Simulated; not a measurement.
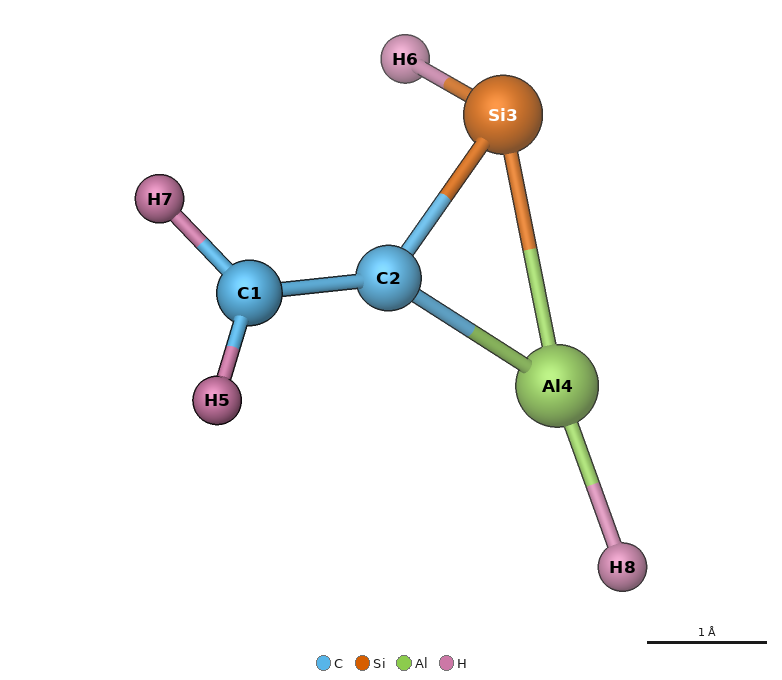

Orthographic view. Atoms fade into the background with distance from the viewer. Charge −1, singlet. The computed structure is the end point of a PBE0-D4/def2-TZVPD optimisation. No frequency run is at hand to confirm it as a minimum.

Write a Z-matrix (Å, degrees) in the order of the atom numbers, with these reference atoms: 2 to 1; 3 to 2, 1; 4 to 2, 1, 3; 5 to 1, 2, 3; 6 to 3, 2, 1; 7 to 1, 5, 2; 8 to 4, 2, 1.

```
C  
C    1   1.341
Si   2   1.929   1   137.6
Al   2   1.939   1   146.4   3  -155.2
H    1   1.094   2   122.4   3  -174.1
H    3   1.531   2   109.6   1   -60.5
H    1   1.096   5   114.5   2  -179.6
H    4   1.622   2   133.3   1   -24.9
```

The PBE0-D4/def2-TZVPD run behind this (8 atoms in its input) needed 38 s of wall time on 2 threads of Arm Neoverse V2. The host was shared, and the program was a development build.
